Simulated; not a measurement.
Geometry relaxation of K₃ScF₆ (part 1 of 2)

K₃ScF₆ (I4/mmm, 10 atoms in the cell), computed with DFT, r2SCAN+rVV10, plane waves, PAW, no spin polarisation.

The structure was built on a prototype by a generator; it need not be a known phase. The geometry comes from this level: PBEsol.

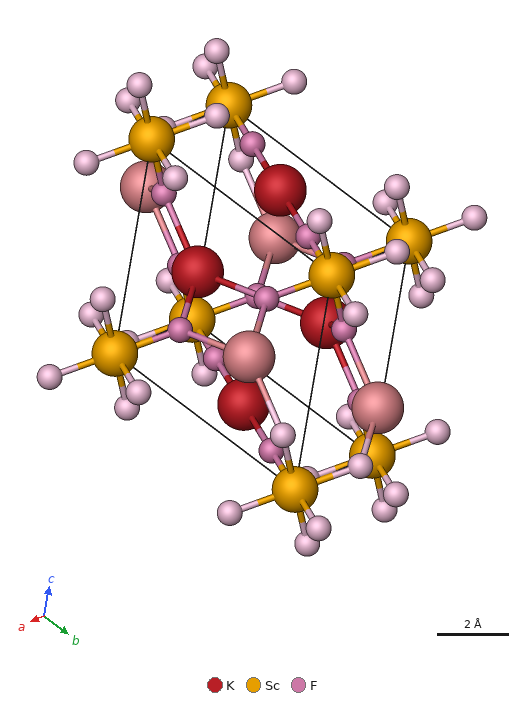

**Figure 1.** The starting structure (ball-and-stick view of the cell of the calculation, seen slightly off an axis; neighbours outside the cell are drawn fainter). An atom can appear more than once, as a periodic image.

Results in brief:

- outcome: converged
- space group (tolerance 0.01 Å): I4/mmm (139)
- electrons treated: 80
- free energy: −11638.5995 eV
- Fermi energy: 3.516 eV
- gap on the k-point mesh: 6.12 eV
- pressure: −0.01 GPa
- final volume: 190.81 Å³
- largest force (length of the vector) at the end: 0.007 eV/Å
- final cell: a = 6.439 Å, b = 6.439 Å, c = 6.439 Å, α = 119.28°, β = 119.28°, γ = 91.25°
- hardware: 4 threads of Arm Neoverse V1, 24 GiB of memory available, shared host
- wall time: 63 s (CPU time 4.1 min)
- peak memory: 1.4 GiB

Input file:
```yaml
crystal:
  lattice:
    - [-3.3153462804, 3.3153462804, 4.4627481751]
    - [3.3153462804, -3.3153462804, 4.4627481751]
    - [3.3153462804, 3.3153462804, -4.4627481751]
  atoms:
    - { symbol: K, position: [0.75, 0.25, 0.5] }
    - { symbol: K, position: [0.5, 0.5, 0.0] }
    - { symbol: K, position: [0.25, 0.75, 0.5] }
    - { symbol: Sc, position: [0.0, 0.0, 0.0] }
    - { symbol: F, position: [0.0, 0.6991741807, 0.6991741807] }
    - { symbol: F, position: [0.6991741807, 0.0, 0.6991741807] }
    - { symbol: F, position: [0.3008258193, 0.0, 0.3008258193] }
    - { symbol: F, position: [0.0, 0.3008258193, 0.3008258193] }
    - { symbol: F, position: [0.2288747013, 0.2288747013, 0.0] }
    - { symbol: F, position: [0.7711252987, 0.7711252987, 0.0] }
kpoints:
  mp_grid: { grid: [6, 6, 6] }
hamiltonian:
  xc: r2scan
  dispersion: rvv10
scf:
  occupations: { method: fermi_dirac, width: 0.03 }
relax:
  f_tol: 0.01
  cell: {}
  max_steps: 120
output:
  write_density: true
  write_potential: true
  elf: true
  volumetric_format: npy
```

Launched with:
```bash
dft run input.yaml --threads 4 --pin off --max-ram 4608MiB --backend cpu --events-out ev --progress --plain --runs-dir out
```

The program's output:
```
Engine: dft, aarch64-unknown-linux-gnu
Pseudopotentials: kind: paw
Pseudopotential: K, paw, valence charge 9, recommended cutoff 500 eV (meta_gga), K.paw
Pseudopotential: Sc, paw, valence charge 11, recommended cutoff 500 eV (meta_gga), Sc.paw
Pseudopotential: F, paw, valence charge 7, recommended cutoff 500 eV (meta_gga), F.paw
Functional definition: r2SCAN+rVV10
  parameter k0 = 0.174
  parameter k1 = 0.065
  parameter a1 = 4.9479
  exchange = r2scan_x(k0 = k0, k1 = k1, a1 = a1)
  correlation = r2scan_c + rvv10(11.95, 0.0093)
Crystal: 10 atoms, lattice volume = 196.210 Å³
Basis set: ecut = 500 eV, 4969 PW (Γ), exchange–correlation on 216×216×216 points (64 copies of the dense FFT grid, shifted against one another)
Bands: 50, of which v1, the nominal top of the filled ones, is band 40 counted from 1 (39 counted from 0)
Symmetry: 16 space group operations
Space group: I4/mmm (ITA 139), of the structure as read, at distance tolerance 5.8e-5 Å
k-points: 30 of 216
Non-local potential: K, projectors of the file, l = 0: 3, l = 1: 2, l = 2: 2
Non-local potential: Sc, projectors of the file, l = 0: 3, l = 1: 2, l = 2: 3, l = 3: 1
Non-local potential: F, projectors of the file, l = 0: 2, l = 1: 2, l = 2: 1
PAW form: soft (Blöchl's): semilocal exchange-correlation on the pseudo side does not see the compensation charge
rVV10 density: all electrons in the spheres
PAW frozen core: K, regenerated for the run's functional (the file was generated under x = pbe(κ = 0.804, μ = 0.2195149727645171), c = pbe(β = 0.06672455060314922))
PAW frozen core: Sc, regenerated for the run's functional (the file was generated under x = pbe(κ = 0.804, μ = 0.2195149727645171), c = pbe(β = 0.06672455060314922))
PAW frozen core: F, regenerated for the run's functional (the file was generated under x = pbe(κ = 0.804, μ = 0.2195149727645171), c = pbe(β = 0.06672455060314922))
PAW one-centre angular grid: K, 302 points (default); XC on 160 Gauss nodes
PAW one-centre angular grid: Sc, 590 points (default); XC on 160 Gauss nodes
PAW one-centre angular grid: F, 302 points (default); XC on 160 Gauss nodes
Initial density: superposition of atomic densities (neutral atoms: chi_scale 0, normalization atom), corrected by the library's trained network
Initial wavefunctions: pseudopotential atomic-orbital guess
Functional: x = r2scan, c = r2scan + rvv10(b = 11.95, C = 0.0093); τ floored in thin density (d = 2e-4 eV/Å³)
SCF iter   1: F=—  HF=-11638.393702 eV  |F-HF|=—  |Δ(HF+E_count)|=         —  Δρ=8.51e-3  dr2=1.47e-1  dr2_τ=2.03e-1  ethr=1.77e-3  ⟨swp⟩=6.9  Hψ=6202  notcnv=0  defer=5
preconditioner: auto → Resta (q_TF=auto, 2.349 Å⁻¹)  ε∞=2.6  [insulator: Δε(μ)=6.480 eV  Ē_g=17.750 eV  σ=0.030 eV  W_gap=1.00  n_scr=50 (ndim 8)  ℏωp=22.5 eV  f_vac=0.256  D(μ)=0.00/eV (n_scr^D=0)  ε∞_Penn≈2.6]
SCF iter   2: F=—  HF=-11638.581451 eV  |F-HF|=—  |Δ(HF+E_count)|=   1.88e-1  Δρ=3.80e-3  dr2=9.29e-3  dr2_τ=3.61e-3  ethr=1.84e-4  ⟨swp⟩=3.0  Hψ=3160  notcnv=0  defer=154
SCF iter   3: F=—  HF=-11638.581044 eV  |F-HF|=—  |Δ(HF+E_count)|=   4.07e-4  Δρ=1.47e-3  dr2=2.26e-3  dr2_τ=3.47e-4  ethr=1.16e-5  ⟨swp⟩=2.5  Hψ=2362  notcnv=0  defer=154
SCF iter   4: F=—  HF=-11638.580742 eV  |F-HF|=—  |Δ(HF+E_count)|=   3.02e-4  Δρ=3.09e-4  dr2=9.65e-5  dr2_τ=2.02e-5  ethr=2.83e-6  ⟨swp⟩=2.5  Hψ=2602  notcnv=0  defer=154
SCF iter   5: F=—  HF=-11638.580572 eV  |F-HF|=—  |Δ(HF+E_count)|=   1.70e-4  Δρ=4.61e-5  dr2=4.56e-6  dr2_τ=5.99e-7  ethr=1.21e-7  ⟨swp⟩=3.0  Hψ=2823  notcnv=0  defer=154
SCF iter   6: F=—  HF=-11638.580574 eV  |F-HF|=—  |Δ(HF+E_count)|=   2.05e-6  Δρ=3.68e-5  dr2=1.62e-6  dr2_τ=1.61e-7  ethr=5.70e-9  ⟨swp⟩=2.0  Hψ=2313  notcnv=0  defer=154
SCF iter   7: F=—  HF=-11638.580574 eV  |F-HF|=—  |Δ(HF+E_count)|=   1.88e-7  Δρ=1.01e-5  dr2=1.39e-7  dr2_τ=1.69e-8  ethr=2.03e-9  ⟨swp⟩=2.0  Hψ=2336  notcnv=0  defer=154
SCF iter   8: F=-11638.580574 eV  HF=-11638.580574 eV  |F-HF|=4.03e-9  |Δ(HF+E_count)|=   7.51e-8  Δρ=1.33e-6  dr2=2.88e-9  dr2_τ=4.22e-10  ethr=1.25e-10  ⟨swp⟩=7.3  Hψ=8108  notcnv=0
SCF 1 converged in 8 iterations: F = -11638.580574 eV  dr2 = 2.88e-9
  greatest PAW one-centre occupation: 0.999 electrons in one spin orbital (limit 2), on the Sc atom at site 3 (counted from 0), in its partial waves of l = 1
relax step   1: F+E_penalty+E_count = -11638.58057372 eV  Δ(F+E_penalty+E_count) = +0.000e0 eV  max|allowed force component| = 5.082e-2 eV/Å  Δτ_max = 0.0000 Å  P = -0.347 GPa  Ω = 196.210 Å³  (8 SCF iters, dr2 threshold 1.00e-7 eV, accepted)
Crystal: 10 atoms, lattice volume = 191.277 Å³
Basis set: ecut = 500 eV, 4861 PW (Γ), exchange–correlation on 216×216×216 points (64 copies of the dense FFT grid, shifted against one another)
rVV10 density: all electrons in the spheres
Initial density: handed on by an earlier stage of this run
Initial wavefunctions: those handed on with the density
iter 1 solved again at ethr=1.80e-5 eV; its pass at ethr=3.10e-3 eV (dr2=1.44e-2 eV) is discarded
SCF iter   1: F=—  HF=-11638.650885 eV  |F-HF|=—  |Δ(HF+E_count)|=         —  Δρ=3.45e-3  dr2=1.50e-2  dr2_τ=2.38e-1  ethr=1.80e-5  ⟨swp⟩=2.5  Hψ=7152  notcnv=0
preconditioner: auto → Resta (q_TF=auto, 2.359 Å⁻¹)  ε∞=2.7  [insulator: Δε(μ)=6.165 eV  Ē_g=17.522 eV  σ=0.030 eV  W_gap=1.00  n_scr=50 (ndim 8)  ℏωp=22.8 eV  f_vac=0.245  D(μ)=0.00/eV (n_scr^D=0)  ε∞_Penn≈2.7]
SCF iter   2: F=—  HF=-11638.599354 eV  |F-HF|=—  |Δ(HF+E_count)|=   5.15e-2  Δρ=1.45e-3  dr2=1.97e-3  dr2_τ=4.12e-4  ethr=1.80e-5  ⟨swp⟩=3.8  Hψ=3652  notcnv=0  defer=32
SCF iter   3: F=—  HF=-11638.599085 eV  |F-HF|=—  |Δ(HF+E_count)|=   2.69e-4  Δρ=4.94e-4  dr2=2.93e-4  dr2_τ=3.98e-5  ethr=2.47e-6  ⟨swp⟩=2.0  Hψ=2356  notcnv=0  defer=34
SCF iter   4: F=—  HF=-11638.598922 eV  |F-HF|=—  |Δ(HF+E_count)|=   1.63e-4  Δρ=1.81e-4  dr2=4.18e-5  dr2_τ=4.94e-6  ethr=3.66e-7  ⟨swp⟩=2.2  Hψ=2387  notcnv=0  defer=34
SCF iter   5: F=—  HF=-11638.598928 eV  |F-HF|=—  |Δ(HF+E_count)|=   6.30e-6  Δρ=6.02e-5  dr2=4.96e-6  dr2_τ=5.92e-7  ethr=5.22e-8  ⟨swp⟩=2.0  Hψ=2436  notcnv=0  defer=34
SCF iter   6: F=-11638.598930 eV  HF=-11638.598930 eV  |F-HF|=1.45e-7  |Δ(HF+E_count)|=   2.37e-6  Δρ=2.11e-5  dr2=3.62e-7  dr2_τ=7.16e-8  ethr=1.25e-9  ⟨swp⟩=8.3  Hψ=9127  notcnv=0
SCF 2 converged in 6 iterations: F = -11638.598930 eV  dr2 = 3.62e-7
relax step   2: F+E_penalty+E_count = -11638.59893040 eV  Δ(F+E_penalty+E_count) = -1.836e-2 eV  max|allowed force component| = 1.144e-1 eV/Å  Δτ_max = 0.0283 Å  P = -0.054 GPa  Ω = 191.277 Å³  energy of the carried Pulay correction = +2.225e-3 eV  (6 SCF iters, dr2 threshold 1.00e-6 eV, accepted)
Crystal: 10 atoms, lattice volume = 190.515 Å³
Basis set: ecut = 500 eV, 4829 PW (Γ), exchange–correlation on 216×216×216 points (64 copies of the dense FFT grid, shifted against one another)
rVV10 density: all electrons in the spheres
iter 1 solved again at ethr=9.02e-7 eV; its pass at ethr=3.10e-3 eV (dr2=7.22e-4 eV) is discarded
SCF iter   1: F=—  HF=-11638.597392 eV  |F-HF|=—  |Δ(HF+E_count)|=         —  Δρ=5.82e-4  dr2=7.34e-4  dr2_τ=5.04e-3  ethr=9.02e-7  ⟨swp⟩=2.8  Hψ=7899  notcnv=0  defer=1
preconditioner: auto → Resta (q_TF=auto, 2.361 Å⁻¹)  ε∞=2.7  [insulator: Δε(μ)=6.139 eV  Ē_g=17.531 eV  σ=0.030 eV  W_gap=1.00  n_scr=50 (ndim 8)  ℏωp=22.8 eV  f_vac=0.245  D(μ)=0.00/eV (n_scr^D=0)  ε∞_Penn≈2.7]
SCF iter   2: F=—  HF=-11638.602169 eV  |F-HF|=—  |Δ(HF+E_count)|=   4.78e-3  Δρ=2.85e-4  dr2=9.94e-5  dr2_τ=1.20e-5  ethr=9.02e-7  ⟨swp⟩=3.0  Hψ=3033  notcnv=0
SCF iter   3: F=—  HF=-11638.602159 eV  |F-HF|=—  |Δ(HF+E_count)|=   1.03e-5  Δρ=9.96e-5  dr2=1.94e-5  dr2_τ=1.70e-6  ethr=1.24e-7  ⟨swp⟩=2.1  Hψ=2057  notcnv=0
SCF iter   4: F=—  HF=-11638.602161 eV  |F-HF|=—  |Δ(HF+E_count)|=   1.72e-6  Δρ=3.70e-5  dr2=2.18e-6  dr2_τ=2.22e-7  ethr=2.42e-8  ⟨swp⟩=2.0  Hψ=2071  notcnv=0
SCF iter   5: F=-11638.602162 eV  HF=-11638.602161 eV  |F-HF|=9.27e-8  |Δ(HF+E_count)|=   8.42e-7  Δρ=1.27e-5  dr2=2.09e-7  dr2_τ=2.26e-8  ethr=1.02e-9  ⟨swp⟩=8.0  Hψ=8695  notcnv=0
SCF 3 converged in 5 iterations: F = -11638.602162 eV  dr2 = 2.09e-7
relax step   3: F+E_penalty+E_count = -11638.60216156 eV  Δ(F+E_penalty+E_count) = -3.231e-3 eV  max|allowed force component| = 3.918e-2 eV/Å  Δτ_max = 0.0018 Å  P = +0.110 GPa  Ω = 190.515 Å³  energy of the carried Pulay correction = +2.577e-3 eV  (5 SCF iters, dr2 threshold 8.18e-7 eV, accepted)
Crystal: 10 atoms, lattice volume = 190.812 Å³
Basis set: ecut = 500 eV, 4845 PW (Γ), exchange–correlation on 216×216×216 points (64 copies of the dense FFT grid, shifted against one another)
rVV10 density: all electrons in the spheres
iter 1 solved again at ethr=6.60e-8 eV; its pass at ethr=3.10e-3 eV (dr2=5.28e-5 eV) is discarded
SCF iter   1: F=—  HF=-11638.601909 eV  |F-HF|=—  |Δ(HF+E_count)|=         —  Δρ=2.01e-4  dr2=5.18e-5  dr2_τ=9.76e-4  ethr=6.60e-8  ⟨swp⟩=2.1  Hψ=6465  notcnv=0
preconditioner: auto → Resta (q_TF=auto, 2.360 Å⁻¹)  ε∞=2.7  [insulator: Δε(μ)=6.118 eV  Ē_g=17.515 eV  σ=0.030 eV  W_gap=1.00  n_scr=50 (ndim 8)  ℏωp=22.8 eV  f_vac=0.246  D(μ)=0.00/eV (n_scr^D=0)  ε∞_Penn≈2.7]
SCF iter   2: F=—  HF=-11638.602223 eV  |F-HF|=—  |Δ(HF+E_count)|=   3.14e-4  Δρ=9.45e-5  dr2=1.00e-5  dr2_τ=1.55e-6  ethr=6.48e-8  ⟨swp⟩=2.0  Hψ=2700  notcnv=0
SCF iter   3: F=—  HF=-11638.602223 eV  |F-HF|=—  |Δ(HF+E_count)|=   4.38e-7  Δρ=3.15e-5  dr2=1.71e-6  dr2_τ=1.97e-7  ethr=1.25e-8  ⟨swp⟩=2.0  Hψ=2423  notcnv=0
SCF iter   4: F=—  HF=-11638.602223 eV  |F-HF|=—  |Δ(HF+E_count)|=   1.79e-7  Δρ=1.39e-5  dr2=3.19e-7  dr2_τ=3.14e-8  ethr=2.13e-9  ⟨swp⟩=2.0  Hψ=2427  notcnv=0
SCF iter   5: F=-11638.602223 eV  HF=-11638.602223 eV  |F-HF|=2.16e-8  |Δ(HF+E_count)|=   7.54e-8  Δρ=4.53e-6  dr2=2.52e-8  dr2_τ=3.77e-9  ethr=1.20e-10  ⟨swp⟩=7.5  Hψ=8054  notcnv=0
SCF 4 converged in 5 iterations: F = -11638.602223 eV  dr2 = 2.52e-8
relax step   4: F+E_penalty+E_count = -11638.60222317 eV  Δ(F+E_penalty+E_count) = -6.161e-5 eV  max|allowed force component| = 7.241e-3 eV/Å  Δτ_max = 0.0024 Å  P = -0.017 GPa  Ω = 190.812 Å³  energy of the carried Pulay correction = +2.440e-3 eV  (5 SCF iters, dr2 threshold 9.59e-8 eV, accepted)
rVV10 density: all electrons in the spheres
Initial wavefunctions: pseudopotential atomic-orbital guess (no wavefunctions were taken with the density)
iter 1 solved again at ethr=6.45e-8 eV; its pass at ethr=3.10e-3 eV (dr2=5.16e-5 eV) is discarded
SCF iter   1: F=—  HF=-11638.599604 eV  |F-HF|=—  |Δ(HF+E_count)|=         —  Δρ=1.25e-4  dr2=2.76e-6  dr2_τ=1.22e-5  ethr=6.45e-8  ⟨swp⟩=3.1  Hψ=10067  notcnv=0
preconditioner: auto → Resta (q_TF=auto, 2.360 Å⁻¹)  ε∞=2.7  [insulator: Δε(μ)=6.122 eV  Ē_g=17.516 eV  σ=0.030 eV  W_gap=1.00  n_scr=50 (ndim 8)  ℏωp=22.8 eV  f_vac=0.245  D(μ)=0.00/eV (n_scr^D=0)  ε∞_Penn≈2.7]
SCF iter   2: F=—  HF=-11638.599521 eV  |F-HF|=—  |Δ(HF+E_count)|=   8.30e-5  Δρ=6.27e-5  dr2=7.85e-7  dr2_τ=2.48e-6  ethr=3.45e-9  ⟨swp⟩=2.0  Hψ=2490  notcnv=0
SCF iter   3: F=—  HF=-11638.599526 eV  |F-HF|=—  |Δ(HF+E_count)|=   4.44e-6  Δρ=1.55e-5  dr2=1.93e-7  dr2_τ=6.15e-8  ethr=9.81e-10  ⟨swp⟩=2.0  Hψ=2490  notcnv=0
SCF iter   4: F=—  HF=-11638.599526 eV  |F-HF|=—  |Δ(HF+E_count)|=   2.05e-8  Δρ=1.57e-6  dr2=2.29e-9  dr2_τ=6.63e-10  ethr=2.41e-10  ⟨swp⟩=2.0  Hψ=2470  notcnv=0
SCF iter   5: F=—  HF=-11638.599526 eV  |F-HF|=—  |Δ(HF+E_count)|=   3.16e-9  Δρ=3.31e-7  dr2=2.47e-10  dr2_τ=3.02e-11  ethr=2.87e-12  ⟨swp⟩=2.0  Hψ=2580  notcnv=0
SCF iter   6: F=-11638.599526 eV  HF=-11638.599526 eV  |F-HF|=0.00e0  |Δ(HF+E_count)|=  1.64e-10  Δρ=1.17e-7  dr2=2.37e-11  dr2_τ=2.81e-12  ethr=1.00e-12  ⟨swp⟩=6.0  Hψ=6266  notcnv=0
SCF 5 converged in 6 iterations: F = -11638.599526 eV  dr2 = 2.37e-11
relax step   5: F+E_penalty+E_count = -11638.59952584 eV  Δ(F+E_penalty+E_count) = +2.697e-3 eV  max|allowed force component| = 6.955e-3 eV/Å  Δτ_max = 0.0000 Å  P = -0.007 GPa  Ω = 190.812 Å³  stress off target by 2.30e-2 GPa  SCF on the basis re-selected at this cell (its energy is not comparable with the rows above)  (6 SCF iters)
```

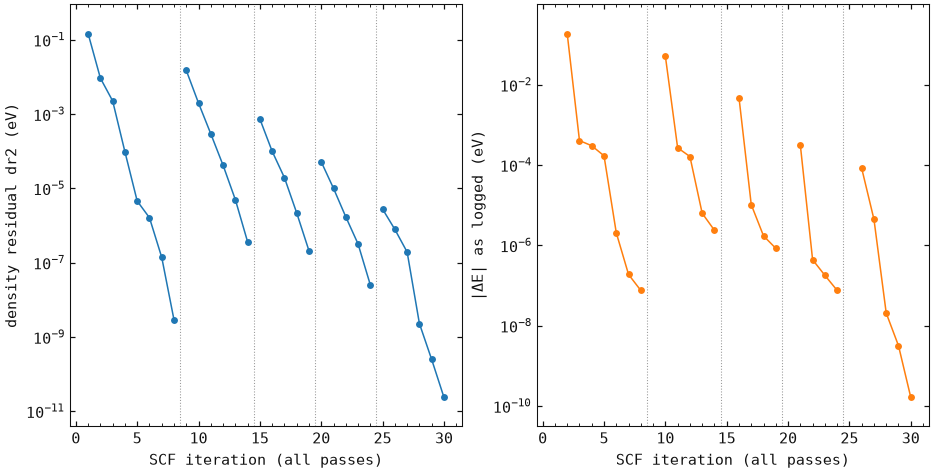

**Figure 2.** Convergence of the self-consistent field: density residual dr2 and size of the energy change against the SCF iteration. The dotted lines part the SCF passes of the relaxation: geometry steps, rejected trials and re-solves on a re-selected basis. The 5 passes take 5 to 8 iterations each, 30 in all.

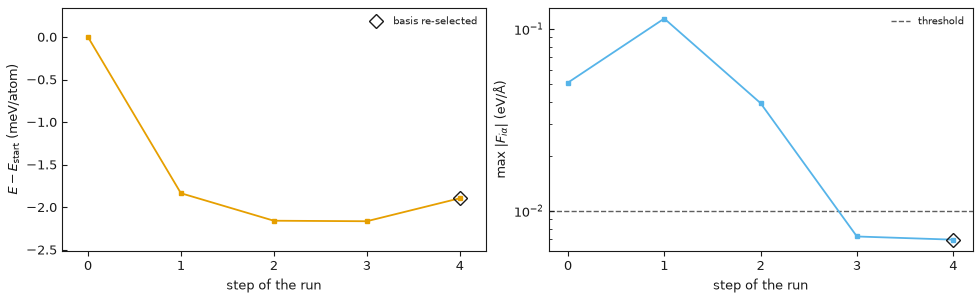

**Figure 3.** Progress of the relaxation, step by step (the first geometry is step 0 here and step 1 in the log).

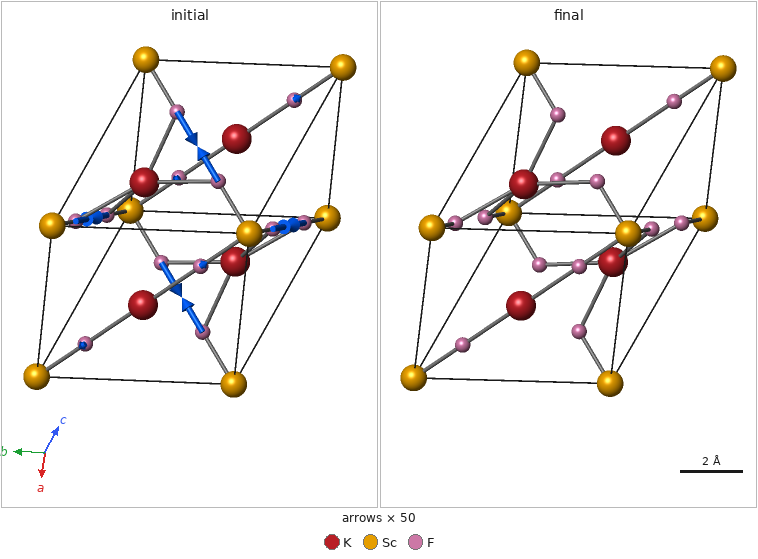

**Figure 4.** Before (left) and after (right) the relaxation, at one scale (ball-and-stick view of the cell of the calculation, seen at an oblique angle). The blue arrows give the displacements (without the part carried along by the change of the cell), magnified 50 times. The energy falls by 2.2 meV per atom in 3 geometry steps. The largest force component goes from 0.051 to 0.007 eV/Å. Pressure: −0.35 GPa at the start and −0.01 GPa at the end. The largest moves relative to the cell, 0.026 Å, are those of F5, F6, F7 and F8. K and Sc stay in place. The drawn cell changes as follows: a = b = c 6.473 → 6.439 Å (−0.5 %), α 118.4° → 119.3°, β 118.4° → 119.3°, γ 92.8° → 91.3°; the volume changes by −2.8 %. Distances before and after: K2–F10 2.420 → 2.447 Å, Sc4–F10 2.043 → 2.056 Å, Sc4–F5 1.995 → 1.985 Å, K1–F5 2.593 → 2.585 Å. Among the angles that change: K1–F6–K3 118.8° → 121.1°, F5–K3–F8 61.2° → 58.9°. The space group stays I4/mmm (No. 139). A last SCF at the same geometry on a re-selected plane-wave basis shifts the energy by +0.3 meV per atom. (Atoms are counted from 1 in the order of the input.)

```
basis re-selected at this cell: Δ(F+E_penalty+E_count) = +2.697e-3 eV, ΔP = +0.010 GPa vs the last step (what re-selecting the basis moved, of the pressure what is left beyond the Pulay correction that the steps carried, after the strain that the cell walked since its last selection, with what the two solves' SCF thresholds leave and, on support functions, any second-order correction that the steps lacked; it is no measure of the basis error at this ecutwfc). This SCF's stress stands 2.30e-2 GPa from its target on what of the cell is left free (relax.cell.stress_tol is 5.00e-2 GPa) and its largest allowed force component is 6.96e-3 eV/Å (relax.f_tol is 1.00e-2 eV/Å): within both
SCF converged after 6 iterations
Free energy (F): -11638.599526 eV
Harris-Foulkes:  -11638.599526 eV  (|F-HF|=0.00e0)
Internal energy: -11638.599526 eV  (E = F + TS)
E sigma→0 (E₀):  -11638.599526 eV
Fermi energy:    3.516122 eV
```
